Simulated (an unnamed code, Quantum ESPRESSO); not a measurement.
# 1T-SnF2, 1 layer: biaxial strain by an ASE script, part 2 of 2

How do the band edges of 1T-SnF2, 1 layer move against the vacuum when the sheet is stretched?

Quantum ESPRESSO 7.5; plane-wave DFT, PBE, GBRV ultrasoft pseudopotentials; geometry by the unnamed code with PAW datasets.

So far: The starting structure; Geometry from the unnamed code.

## Step 3: Running the series

Under ESM bc1 levels count from the vacuum, or from the mean of the two vacuum levels where the sheet has a dipole, so band edges at unlike strains can be compared.

Level of this step: plane-wave DFT, PBE, GBRV ultrasoft pseudopotentials (Quantum ESPRESSO 7.5).

run.py

```python
import json
import numpy as np
from ase import Atoms
from ase.calculators.espresso import Espresso, EspressoProfile

profile = EspressoProfile(command='mpirun -n 2 pw.x -nk 2', pseudo_dir='../pseudo')
pseudopotentials = {'F': 'f_pbe_v1.4.uspp.F.UPF', 'Sn': 'sn_pbe_v1.4.uspp.F.UPF'}
system = {'ecutwfc': 40, 'ecutrho': 200, 'occupations': 'smearing', 'smearing': 'fd', 'degauss': 0.002}


def calculator(name, kpts, **extra):
    data = dict(control=dict(tprnfor=True, verbosity='high', disk_io='none'),
                system=system | extra,
                electrons=dict(conv_thr=1e-09, mixing_beta=0.4, mixing_mode='plain',
                               electron_maxstep=100))
    return Espresso(profile=profile, directory=name, pseudopotentials=pseudopotentials, kpts=kpts, input_data=data)


def centre(atoms):
    z = atoms.positions[:, 2]
    atoms.positions[:, 2] -= (z.max() + z.min()) / 2  # ESM wants the slab about z = 0
    return atoms

sheet = Atoms(
    ['F', 'Sn', 'F'],
    scaled_positions=[
        [0.6666666667, 0.3333333333, 0.4444940190],
        [0.0000000000, 0.0000000000, 0.4999999813],
        [0.3333333333, 0.6666666667, 0.5555059996]],
    cell=[
        [3.904698154812, 0.000000000000, 0.000000000000],
        [-1.952349077406, 3.381567796177, 0.000000000000],
        [0.000000000000, 0.000000000000, 17.274963728800]],
    pbc=True)

rows = []
for strain in [-0.03, -0.015, 0.0, 0.015, 0.03]:
    atoms = sheet.copy()
    atoms.set_cell(sheet.cell.array * [[1 + strain], [1 + strain], [1]], scale_atoms=True)
    atoms = centre(atoms)
    atoms.calc = calculator(f's{strain:+.3f}', (18, 18, 1), assume_isolated='esm', esm_bc='bc1', nbnd=18)
    energy = atoms.get_potential_energy()
    levels = np.array([atoms.calc.get_eigenvalues(kpt=i) for i in range(len(atoms.calc.get_ibz_k_points()))])
    top, bottom = levels[:, 13].max(), levels[:, 14].min()
    direct = (levels[:, 14] - levels[:, 13]).min()
    rows.append([strain, energy, top, bottom, direct])
    print(f'strain {strain:+.3f}: E = {energy:.5f} eV, valence top {top:.3f}, conduction bottom {bottom:.3f}, '
          f'gap {bottom - top:.3f}, least direct gap {direct:.3f} eV')

x, energy, top, bottom, direct = np.array(rows).T
area = np.linalg.norm(np.cross(*sheet.cell[:2]))
stiffness = np.polyfit(x, energy, 2)[0] / area * 16.0218  # C11 + C12, heights clamped
print(f'valence and conduction edges move by {np.polyfit(x, top, 1)[0]:.2f} and {np.polyfit(x, bottom, 1)[0]:.2f} eV per unit biaxial strain')
print(f'C11 + C12 with clamped heights: {stiffness:.1f} N/m')
json.dump(dict(rows=rows, stiffness=stiffness), open('result.json', 'w'))
```

On the command line:

```bash
OMP_NUM_THREADS=1 python run.py
```

The program printed:

```text
strain -0.030: E = -3491.38863 eV, valence top -5.738, conduction bottom -3.588, gap 2.150, least direct gap 3.617 eV
strain -0.015: E = -3491.44092 eV, valence top -5.952, conduction bottom -3.651, gap 2.301, least direct gap 3.672 eV
strain +0.000: E = -3491.45799 eV, valence top -6.150, conduction bottom -3.714, gap 2.436, least direct gap 3.716 eV
strain +0.015: E = -3491.44401 eV, valence top -6.332, conduction bottom -3.775, gap 2.557, least direct gap 3.749 eV
strain +0.030: E = -3491.40284 eV, valence top -6.499, conduction bottom -3.836, gap 2.663, least direct gap 3.771 eV
valence and conduction edges move by -12.68 and -4.14 eV per unit biaxial strain
C11 + C12 with clamped heights: 84.0 N/m
```

The input that ASE wrote for the first run, and its log:

```
&CONTROL
   verbosity        = 'high'
   tprnfor          = .true.
   disk_io          = 'none'
   pseudo_dir       = '../pseudo'
/
&SYSTEM
   nbnd             = 18
   ecutwfc          = 40
   ecutrho          = 200
   occupations      = 'smearing'
   degauss          = 0.002
   smearing         = 'fd'
   assume_isolated  = 'esm'
   esm_bc           = 'bc1'
   ntyp             = 2
   nat              = 3
   ibrav            = 0
/
&ELECTRONS
   electron_maxstep = 100
   conv_thr         = 1e-09
   mixing_mode      = 'plain'
   mixing_beta      = 0.4
/
&IONS
/
&CELL
/
&FCP
/
&RISM
/
ATOMIC_SPECIES
F 18.998403163 f_pbe_v1.4.uspp.F.UPF
Sn 118.71 sn_pbe_v1.4.uspp.F.UPF

K_POINTS automatic
18 18 1  0 0 0

CELL_PARAMETERS angstrom
3.78755721016764 0.00000000000000 0.00000000000000
-1.89377860508382 3.28012076229169 0.00000000000000
0.00000000000000 0.00000000000000 17.27496372880000

ATOMIC_POSITIONS angstrom
F 1.8937786053 1.0933735873 -0.9588639692  
Sn 0.0000000000 0.0000000000 -0.0000004837  
F -0.0000000002 2.1867471750 0.9588639692
```

```text
Program PWSCF v.7.5 starts
[citation notice left out]

     Parallel version (MPI & OpenMP), running on       2 processor cores
     Number of MPI processes:                 2
     Threads/MPI process:                     1

     MPI processes distributed on     1 nodes
[... 1 line left out ...]

Warning: card &CELL ignored
Warning: card &FCP ignored
Warning: card &RISM ignored

     Current dimensions of program PWSCF are:
     Max number of different atomic species (ntypx) = 10
     Max number of k-points (npk) =  40000
     Max angular momentum in pseudopotentials (lmaxx) =  4
     Message from routine setup:
     using ibrav=0 with symmetry is DISCOURAGED, use correct ibrav instead

     K-points division:     npool     =       2
     Subspace diagonalization in iterative solution of the eigenvalue problem:
     a serial algorithm will be used

     G-vector sticks info
     --------------------
     sticks:   dense  smooth     PW     G-vecs:    dense   smooth      PW
     Sum         703     559    163                69057    49493    8057

     Using Slab Decomposition

     bravais-lattice index     =            0
     lattice parameter (alat)  =       7.1574  a.u.
     unit-cell volume          =    1448.3142 (a.u.)^3
     number of atoms/cell      =            3
     number of atomic types    =            2
     number of electrons       =        28.00
     number of Kohn-Sham states=           18
     kinetic-energy cutoff     =      40.0000  Ry
     charge density cutoff     =     200.0000  Ry
     scf convergence threshold =      1.0E-09
     mixing beta               =       0.4000
     number of iterations used =            8  plain     mixing
     Exchange-correlation=  SLA  PW   PBX  PBC
                           (   1   4   3   4   0   0   0)

     Effective Screening Medium Method
     =================================
     Boundary Conditions: Vacuum-Slab-Vacuum
     total charge in unit cell        =   0.0000
     grid points for fit at edges     =        4

[... 10 lines left out ...]
     PseudoPot. # 1 for F  read from file:
     ../pseudo/f_pbe_v1.4.uspp.F.UPF
     Pseudo is Ultrasoft, Zval =  7.0
     Generated by new atomic code, or converted to UPF format
     Using radial grid of  799 points,  4 beta functions with:
                l(1) =   0
                l(2) =   0
                l(3) =   1
                l(4) =   1
     Q(r) pseudized with  8 coefficients,  rinner =    0.950   0.950   0.950

     PseudoPot. # 2 for Sn read from file:
     ../pseudo/sn_pbe_v1.4.uspp.F.UPF
     Pseudo is Ultrasoft + core correction, Zval = 14.0
     Generated by new atomic code, or converted to UPF format
     Using radial grid of  891 points,  6 beta functions with:
                l(1) =   0
                l(2) =   0
                l(3) =   1
                l(4) =   1
                l(5) =   2
                l(6) =   2
[... 523 lines left out ...]

          k = 0.0000 0.0000 0.0000 (  6155 PWs)   bands (ev):

   -28.5515 -28.0665 -26.3276 -26.3276 -26.3142 -26.3142 -26.3089 -11.7015
    -9.8352  -9.8352  -9.8327  -9.8327  -9.2897  -8.0897  -3.5878  -0.4925
     0.0341   0.8091

     occupation numbers
     1.0000   1.0000   1.0000   1.0000   1.0000   1.0000   1.0000   1.0000
     1.0000   1.0000   1.0000   1.0000   1.0000   1.0000   0.0000   0.0000
     0.0000   0.0000

[... 288 lines left out ...]

     the Fermi energy is    -4.6211 ev

!    total energy              =    -256.61235346 Ry
     estimated scf accuracy    <          1.4E-10 Ry
     smearing contrib. (-TS)   =       0.00000000 Ry
     internal energy E=F+TS    =    -256.61235346 Ry

     The total energy is F=E-TS. E is the sum of the following terms:
     one-electron contribution =     288.84710664 Ry
     hartree contribution      =    -137.91966452 Ry
     xc contribution           =     -61.71373596 Ry
     ewald contribution        =    -345.82605962 Ry

     convergence has been achieved in  12 iterations

     negative rho (up, down):  2.368E-04 0.000E+00

     Forces acting on atoms (cartesian axes, Ry/au):

     atom    1 type  1   force =     0.00000000    0.00000000   -0.01366787
     atom    2 type  2   force =    -0.00000000    0.00000000    0.00000000
     atom    3 type  1   force =    -0.00000000   -0.00000000    0.01366787
     The non-local contrib.  to forces
     atom    1 type  1   force =     0.00000000   -0.00000000    0.40617050
     atom    2 type  2   force =     0.00000000    0.00000000    0.00000000
     atom    3 type  1   force =    -0.00000000   -0.00000000   -0.40617050
     The ionic contribution  to forces
     atom    1 type  1   force =    -0.00000000    0.00000000  -31.62984030
     atom    2 type  2   force =     0.00000000    0.00000000   -0.00001276
     atom    3 type  1   force =     0.00000000   -0.00000000   31.62985306
     The local contribution  to forces
     atom    1 type  1   force =    -0.00000003    0.00000002   31.20999897
     atom    2 type  2   force =     0.00000000    0.00000000    0.00010936
     atom    3 type  1   force =     0.00000003   -0.00000002  -31.20999641
     The core correction contribution to forces
     atom    1 type  1   force =     0.00000000    0.00000000    0.00000000
     atom    2 type  2   force =     0.00000000    0.00000000    0.00000752
     atom    3 type  1   force =     0.00000000    0.00000000    0.00000000
     The Hubbard contrib.    to forces
     atom    1 type  1   force =     0.00000000    0.00000000    0.00000000
     atom    2 type  2   force =     0.00000000    0.00000000    0.00000000
     atom    3 type  1   force =     0.00000000    0.00000000    0.00000000
     The SCF correction term to forces
     atom    1 type  1   force =    -0.00000000    0.00000000    0.00001063
     atom    2 type  2   force =    -0.00000000   -0.00000000    0.00000000
     atom    3 type  1   force =     0.00000000   -0.00000000   -0.00001063

     Total force =     0.019329     Total SCF correction =     0.000015
     Message from routine punch:
     Nothing written, as per user request (disk_io='none')

[... 1 line left out ...]

[... 1 line left out ...]

[... 1 line left out ...]

[... 3 lines left out ...]

[... 1 line left out ...]

[... 2 lines left out ...]

[... 1 line left out ...]

[... 1 line left out ...]

=------------------------------------------------------------------------------=
   JOB DONE.
=------------------------------------------------------------------------------=
```

Read from the output:

```
biaxial stiffness : 83.97 N/m
```

Band edge from the vacuum level against biaxial strain:

| biaxial strain (%) | valence top (eV) | conduction bottom (eV) |
| --- | --- | --- |
| -3.00 | -5.74 | -3.59 |
| -1.50 | -5.95 | -3.65 |
| 0.00 | -6.15 | -3.71 |
| 1.50 | -6.33 | -3.78 |
| 3.00 | -6.50 | -3.84 |

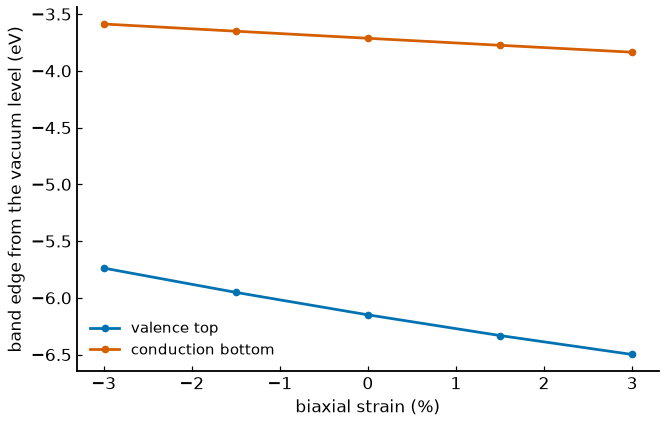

Band edge from the vacuum level against biaxial strain.

Gap against biaxial strain:

| biaxial strain (%) | on the mesh (eV) | least direct (eV) |
| --- | --- | --- |
| -3.00 | 2.15 | 3.62 |
| -1.50 | 2.30 | 3.67 |
| 0.00 | 2.44 | 3.72 |
| 1.50 | 2.56 | 3.75 |
| 3.00 | 2.66 | 3.77 |

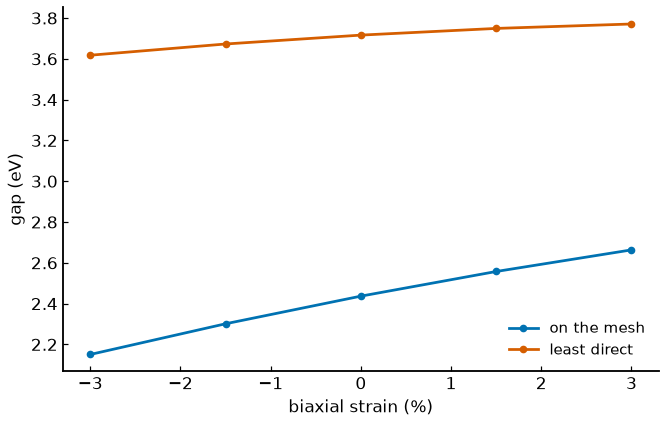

Gap, plotted against biaxial strain.

The energy over the lowest by biaxial strain:

| biaxial strain (%) | energy over the lowest (meV) |
| --- | --- |
| -3.00 | 69.4 |
| -1.50 | 17.1 |
| 0.00 | 0 |
| 1.50 | 14.0 |
| 3.00 | 55.2 |

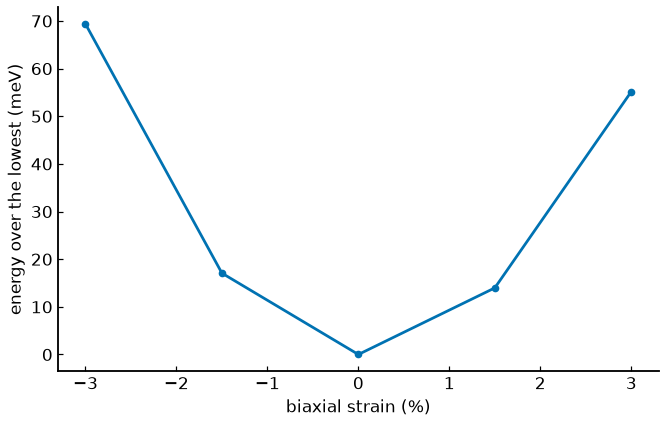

Energy over the lowest against biaxial strain.

## Step 4: The script: LDA, GBRV ultrasoft

Level of this step: plane-wave DFT, LDA, GBRV ultrasoft pseudopotentials (Quantum ESPRESSO 7.5).

run.py is the input of step 3 with these lines changed:

```diff
@@ -6,3 +6,3 @@
 profile = EspressoProfile(command='mpirun -n 2 pw.x -nk 2', pseudo_dir='../pseudo')
-pseudopotentials = {'F': 'f_pbe_v1.4.uspp.F.UPF', 'Sn': 'sn_pbe_v1.4.uspp.F.UPF'}
+pseudopotentials = {'F': 'f_lda_v1.4.uspp.F.UPF', 'Sn': 'sn_lda_v1.4.uspp.F.UPF'}
 system = {'ecutwfc': 40, 'ecutrho': 200, 'occupations': 'smearing', 'smearing': 'fd', 'degauss': 0.002}
```

On the command line:

```bash
OMP_NUM_THREADS=1 python run.py
```

The program printed:

```text
strain -0.030: E = -3484.77057 eV, valence top -6.168, conduction bottom -4.047, gap 2.121, least direct gap 3.563 eV
strain -0.015: E = -3484.75143 eV, valence top -6.377, conduction bottom -4.107, gap 2.271, least direct gap 3.616 eV
strain +0.000: E = -3484.70026 eV, valence top -6.570, conduction bottom -4.165, gap 2.405, least direct gap 3.657 eV
strain +0.015: E = -3484.62089 eV, valence top -6.747, conduction bottom -4.223, gap 2.524, least direct gap 3.688 eV
strain +0.030: E = -3484.51726 eV, valence top -6.910, conduction bottom -4.280, gap 2.630, least direct gap 3.708 eV
valence and conduction edges move by -12.36 and -3.89 eV per unit biaxial strain
C11 + C12 with clamped heights: 76.0 N/m
```

This step gave:

- biaxial stiffness: 75.96 N/m

Table of band edge from the vacuum level by biaxial strain:

| biaxial strain (%) | valence top (eV) | conduction bottom (eV) |
| --- | --- | --- |
| -3.00 | -6.17 | -4.05 |
| -1.50 | -6.38 | -4.11 |
| 0.00 | -6.57 | -4.17 |
| 1.50 | -6.75 | -4.22 |
| 3.00 | -6.91 | -4.28 |

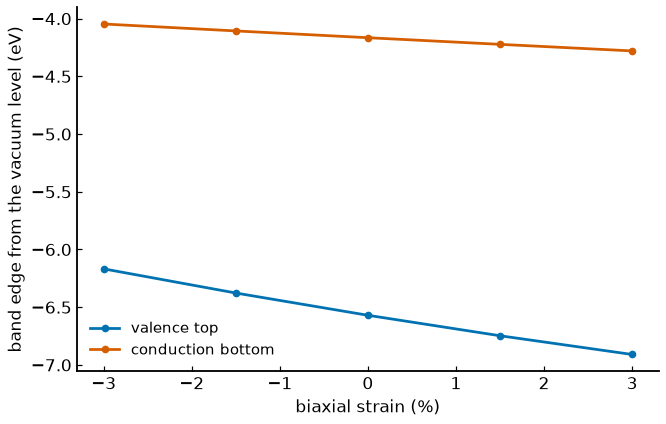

Band edge from the vacuum level, plotted against biaxial strain.

Gap against biaxial strain:

| biaxial strain (%) | on the mesh (eV) | least direct (eV) |
| --- | --- | --- |
| -3.00 | 2.12 | 3.56 |
| -1.50 | 2.27 | 3.62 |
| 0.00 | 2.40 | 3.66 |
| 1.50 | 2.52 | 3.69 |
| 3.00 | 2.63 | 3.71 |

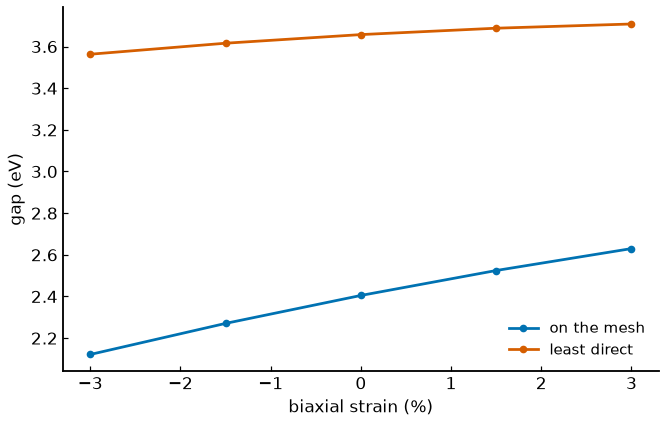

Gap against biaxial strain.

Table of energy over the lowest by biaxial strain:

| biaxial strain (%) | energy over the lowest (meV) |
| --- | --- |
| -3.00 | 0 |
| -1.50 | 19.1 |
| 0.00 | 70.3 |
| 1.50 | 150 |
| 3.00 | 253 |

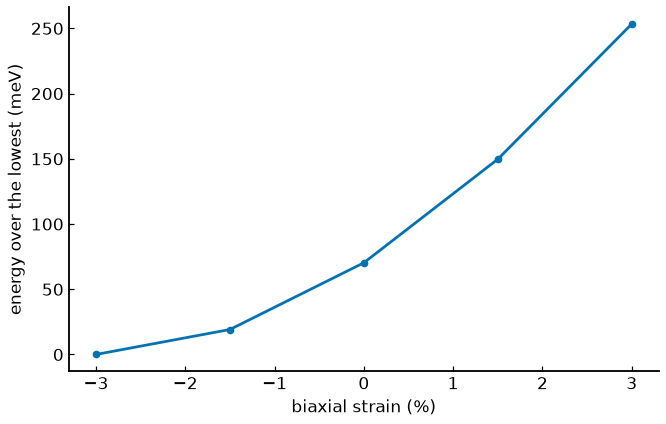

Energy over the lowest against biaxial strain.

## Step 5: The arithmetic

Under equal strain ε in the plane, E = A (C11 + C12) ε². From the points at ±1.5 %: d²E/dε² = (17.07 + 13.97 − 2 × 0.00) meV / 0.015² = 138 eV, and 138/(2 × 13.204 Å²) × 16.02 = 84 N/m.

## Step 6: What came out

| Item | Value |
| --- | --- |
| C11 + C12, heights clamped, PBE, GBRV ultrasoft | 84 N/m |
| gap on the mesh at zero strain, PBE, GBRV ultrasoft | 2.44 eV |
| valence top below the vacuum at zero strain, PBE, GBRV ultrasoft | 6.15 eV |
| shift of the valence top per unit biaxial strain, PBE, GBRV ultrasoft | -12.7 eV |
| shift of the conduction bottom per unit biaxial strain, PBE, GBRV ultrasoft | -4.1 eV |
| C11 + C12, heights clamped, LDA, GBRV ultrasoft | 76 N/m |
| gap on the mesh at zero strain, LDA, GBRV ultrasoft | 2.40 eV |
| valence top below the vacuum at zero strain, LDA, GBRV ultrasoft | 6.57 eV |
| shift of the valence top per unit biaxial strain, LDA, GBRV ultrasoft | -12.4 eV |
| shift of the conduction bottom per unit biaxial strain, LDA, GBRV ultrasoft | -3.9 eV |

In words: The sheet's biaxial stiffness comes to 84 N/m and its gap at zero strain to 2.44 eV (PBE, GBRV ultrasoft). From −3 % to +3 % the gap on the mesh goes from 2.15 to 2.66 eV; it is indirect at every strain. Heights are clamped under strain, which makes a sheet with several atomic planes too stiff. Zero strain is the PBE cell; under LDA the energy is lowest at or beyond the end of the range, so its stiffness is taken away from its own minimum. Semilocal gaps are too small. Spin-orbit coupling is left out; depending on the atoms that carry the levels of interest, it can split and shift them by tens to hundreds of meV.

[Logs are printed without paths, hosts, clocks, repeated set-up lines and the standing remarks that a program may print on its own settings, such as how far it seeks lower states.]

[Hosts, paths, dates, database ids (printed as entryN), source tags and the programs' standing remarks are cut or masked in the printed files.]

[Maps of the electrostatic potential energy from the unnamed code leave out the sawtooth potential of an applied field or a dipole correction, so their vacuum need not be flat; planar profiles and work functions include it.]
